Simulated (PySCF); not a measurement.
```xyz
6
charge 0, multiplicity 1
At    0.0000    0.0000   -0.1598
F     0.0000    0.0000    1.8221
F     2.0293    0.0000   -0.0062
F     0.0000    2.0293   -0.0062
F    -2.0293    0.0000   -0.0062
F     0.0000   -2.0293   -0.0062
```

Describe the molecule in this file.

The molecule is AtF5. The point group is C4v. Coordination: 1 At square pyramidal.

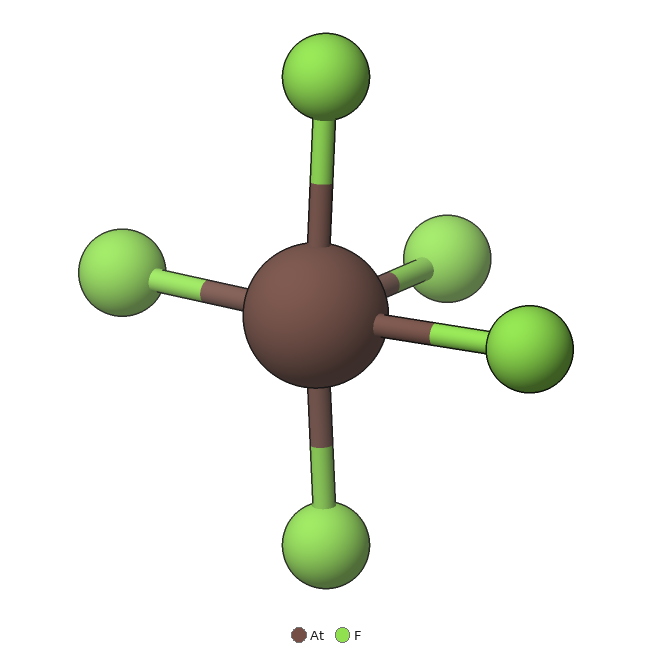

Figure made from data computed with PySCF.

Cost: the PySCF run behind this (6 atoms in its input) took 66 s of wall time on 4 threads (processor not recorded).
